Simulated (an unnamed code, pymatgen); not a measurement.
## What does Ba₂Mo look like in a diffractometer?

```
sample
1.0
    7.7120764900     0.0000000000     0.0000000000
    0.0000000000     7.7120764900     0.0000000000
    0.0000000000     0.0000000000     7.7120764900
Ba Mo
8 4
Direct
0.25000000 0.75000000 0.75000000
0.25000000 0.25000000 0.75000000
0.25000000 0.25000000 0.25000000
0.25000000 0.75000000 0.25000000
0.75000000 0.75000000 0.25000000
0.75000000 0.25000000 0.25000000
0.75000000 0.25000000 0.75000000
0.75000000 0.75000000 0.75000000
0.00000000 0.00000000 0.00000000
0.00000000 0.50000000 0.50000000
0.50000000 0.00000000 0.50000000
0.50000000 0.50000000 0.00000000
```

A made-up structure: cell and coordinates come from a PBE relaxation of a made-up starting structure.

Predict the lines for Co Kα1 X-rays, λ = 1.78896 Å, 0° to 115° (lines of intensity 0.5 or more), with no thermal factor.

```tsv
2θ (°)	d (Å)	I	hkl
23.178	4.4526	18.0	111
26.826	3.8560	25.9	200
38.301	2.7266	100.0	220
45.247	2.3253	9.2	311
47.379	2.2263	7.7	222
55.283	1.9280	17.4	400
60.738	1.7693	3.8	331
62.490	1.7245	10.3	420
69.250	1.5742	36.1	422
74.123	1.4842	2.9	511, 333
82.007	1.3633	11.8	440
86.656	1.3036	3.0	531
88.199	1.2853	5.6	442, 600
94.370	1.2194	18.5	620
99.027	1.1761	1.2	533
100.592	1.1626	3.8	622
106.943	1.1131	5.7	444
111.848	1.0799	2.5	711, 551
113.519	1.0695	3.8	640
```

The strongest lines are 220 at 38.30°, 422 at 69.25° and 200 at 26.83°. These are simulated lines (pymatgen; kinematic powder X-ray diffraction, neutral independent atoms without anomalous dispersion, Lorentz-polarisation factor of an unpolarised beam without monochromator).

Intensity goes as |F|² × multiplicity × Lorentz-polarisation factor, with F = Σ f exp(−B s²) × Σ exp 2πi(hx + ky + lz) over the elements, s = sin θ/λ (f in electrons):

| hkl | s (Å⁻¹) | Ba: f·T × phase sum | Mo: f·T × phase sum | abs F | m | LP | I |
| --- | --- | --- | --- | --- | --- | --- | --- |
| 220 | 0.183 | 45.64 × (8.00) | 34.11 × (4.00) | 501.6 | 12 | 15.9 | 100.0 |
| 200 | 0.130 | 49.21 × (-8.00) | 37.04 × (4.00) | 245.5 | 6 | 34.3 | 25.9 |
| 331 | 0.283 | 39.52 × (0.00) | 29.08 × (4.00) | 116.3 | 24 | 5.6 | 3.8 |

For 220, |F| is 100 % of what all atoms in phase would give; for 331 it is 27 %.

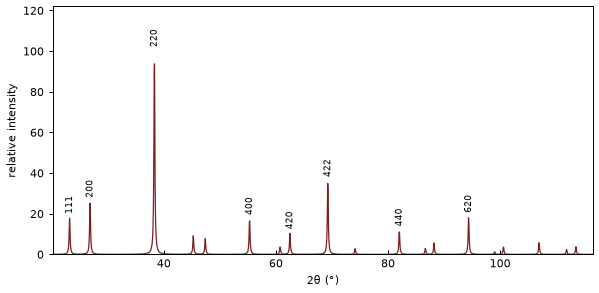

The lines, drawn with a common width; the strongest carry their indices.

Predict the lines for neutrons of λ = 2.0775 Å, 0° to 80° (lines of intensity 0.1 or more), with no thermal factor.

| 2θ (°) | d (Å) | I | hkl |
| --- | --- | --- | --- |
| 26.982 | 4.4526 | 26.8 | 111 |
| 31.255 | 3.8560 | 4.0 | 200 |
| 44.787 | 2.7266 | 100.0 | 220 |
| 53.067 | 2.3253 | 23.9 | 311 |
| 55.626 | 2.2263 | 1.9 | 222 |
| 65.199 | 1.9280 | 27.4 | 400 |
| 71.904 | 1.7693 | 15.3 | 331 |
| 74.078 | 1.7245 | 3.8 | 420 |

The strongest lines are 220 at 44.79°, 400 at 65.20° and 111 at 26.98°. Calculated with pymatgen: kinematic powder neutron diffraction, constant wavelength, bound coherent scattering lengths of natural elements, Lorentz factor 1/(sin² θ cos θ), nuclear scattering alone.

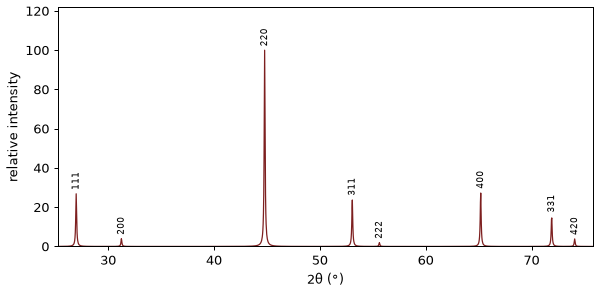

The lines, drawn with a common width; the strongest carry their indices.

Scattering powers: Ba Z = 56, b = 5.07 fm and Mo Z = 42, b = 6.715 fm.

What the underlying runs cost (Ba2Mo), all on 4 threads of Arm Neoverse V1, shared host:

| program | run | level | atoms | k-mesh | cutoff | wall time |
| --- | --- | --- | --- | --- | --- | --- |
| pymatgen | X-ray powder pattern | – | – | – | – | 1.8 s |
| pymatgen | neutron powder pattern | – | – | – | – | 1.6 s |
| unnamed code | cell relaxation | PBE | 3 | 6×6×6 | 420 eV | 4.4 s |

[Logs are printed without paths, hosts, clocks, repeated set-up lines and the standing remarks that a program may print on its own settings, such as how far it seeks lower states.]

[A formula made up here can match a known compound.]
